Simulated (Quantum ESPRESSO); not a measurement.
# Electron bands of HgI₂

A single layer of HgI₂ with a hexagonal cell, 3.5 Å from its lowest to its highest nuclei; a = 4.379 Å in the plane. The bands below were taken from a PBE calculation by Quantum ESPRESSO (a plane-wave cutoff of 1034 eV). Dots are the computed points. Zero is the top of the valence band.

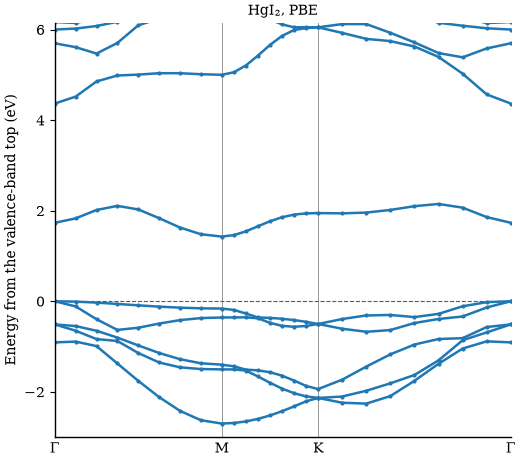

Along this path the valence-band top lies at Γ and the conduction-band bottom at M. That makes an indirect gap of 1.43 eV. Vertical transitions start at 1.59 eV, at M. The uppermost set of filled bands, five in number, spans 2.7 eV on these lines. Gaps from PBE tend to fall short of measured ones, often by a third or more. Spin–orbit coupling is left out.

Measured cost of this study's runs, whether or not they are used above (Quantum ESPRESSO's pw.x, PBE, HgI2, 3 atoms, cutoff 76 Ry), all on 4 MPI ranks of Arm Neoverse V1, shared host:

| run | k-mesh | wall time |
| --- | --- | --- |
| SCF | 9×9×1 | 56 s |
| bands at fixed density | – | 33 s |

Each time is that of one step. Some steps read the files of earlier runs, which need not all be listed here.

[This study's Quantum ESPRESSO runs used version 7.5.]
